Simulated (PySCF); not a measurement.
**Single-point calculation, with input and output: LaN4H12 (charge +3)**

The run: single-point calculation of LaN4H12, charge +3. Method and program: RKS PBE, La lcecp-1-SVP with ECP46, N def2-SVP, H def2-SVP; non-relativistic Hamiltonian with a scalar-relativistic core potential; density fitting (PySCF 2.14.0).

The run did not end well.

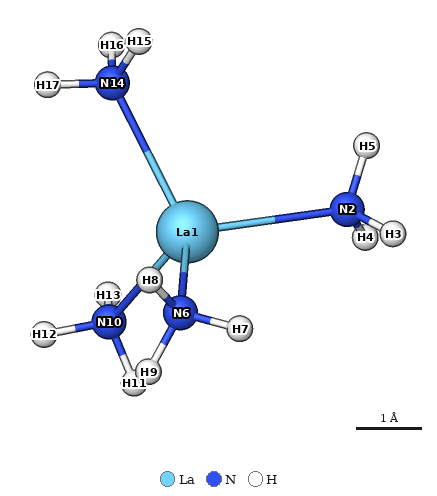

Fig. 1: The structure as given in the input (ball-and-stick view, seen at a tilt; atoms are numbered from 1 in the order of the input). Sticks mark near contacts.

**The input**
```python
mol = gto.M(atom='''
La     0.00000    -0.00000     0.00289
N      1.50080     1.50080     1.49986
H      1.37875     1.37875     2.52770
H      2.52808     1.37672     1.37474
H      1.37672     2.52808     1.37474
N     -1.50080    -1.50080     1.49986
H     -1.37875    -1.37875     2.52770
H     -2.52808    -1.37672     1.37474
H     -1.37672    -2.52808     1.37474
N      1.50005    -1.50005    -1.49941
H      2.14402    -2.14402    -0.99254
H      0.99169    -2.14289    -2.14326
H      2.14289    -0.99169    -2.14326
N     -1.50005     1.50005    -1.49941
H     -2.14402     2.14402    -0.99254
H     -0.99169     2.14289    -2.14326
H     -2.14289     0.99169    -2.14326''',
    basis={'La': 'lcecp-1-SVP', 'N': 'def2-SVP', 'H': 'def2-SVP'},
    ecp={'La': 'lcecp-1-SVP'},
    charge=3, spin=0)
mf = dft.RKS(mol, xc='PBE')
mf.grids.atom_grid = (50, 194)  # f atoms: at least (60, 302), unpruned
mf = mf.density_fit()  # La AutoAux, N def2-universal-JKFIT, H def2-universal-JKFIT
mf.conv_tol = 1e-08; mf.max_cycle = 5
mf.kernel(dm0)
```

The script is an equivalent of the set-up of the self-consistent field. The run itself was carried out by a driver, which started from the orbitals of the step before it where there was one and computed the further properties.

Hardware: 4 threads of Arm Neoverse V2, 24 GiB of memory available, shared host.

Run as:
```bash
OMP_NUM_THREADS=4 python <driver script>
```

**The program's output**
```
init E= -249.493259894688
  HOMO = -1.05427707038612  LUMO = -0.673516162031307  gap/eV = 10.36103
cycle= 1 E= -254.989623436954  delta_E= -5.5  |g|= 2.67  |ddm|= 3.63
  HOMO = -0.557027594221208  LUMO = -0.534403339294273  gap/eV = 0.61564
cycle= 2 E= -250.062104153335  delta_E= 4.93  |g|= 4.47  |ddm|= 6.48
  HOMO = -0.781972839118979  LUMO = -0.464461544958863  gap/eV = 8.63992
cycle= 3 E= -256.379070149453  delta_E= -6.32  |g|= 0.543  |ddm|= 5.85
  HOMO = -0.80161070437459  LUMO = -0.601502559224042  gap/eV = 5.44522
cycle= 4 E= -256.482007791014  delta_E= -0.103  |g|= 0.166  |ddm|= 1.28
  HOMO = -0.778355082738007  LUMO = -0.561175249061061  gap/eV = 5.90976
cycle= 5 E= -256.491222482131  delta_E= -0.00921  |g|= 0.0156  |ddm|= 0.28
```

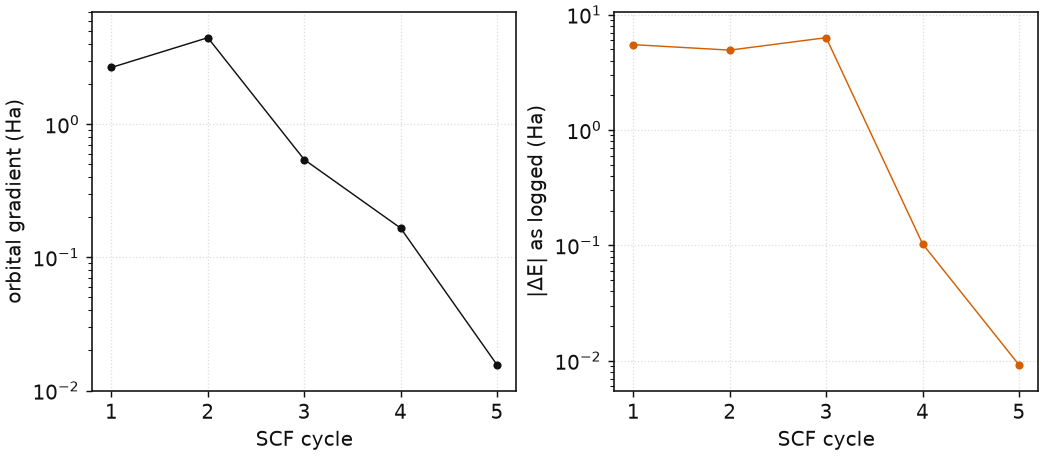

Fig. 2: Convergence of the self-consistent field: orbital gradient and size of the energy change against the SCF cycle. The residual is still falling at the last step (down to 0.015), so the run was stopped before it got there.

```
SCF not converged.
```

**What the run reported**

```json
{"quantity": "outcome", "value": "not converged"}
{"quantity": "wall time", "value": "2.1 s (CPU time 8.3 s)"}
{"quantity": "peak memory", "value": "4.4 GiB"}
```

**What went wrong**

Some settings of this run were drawn to be unusual or wrong. The run did not converge. Its last values are not results. The SCF reached its limit of 5 cycles.
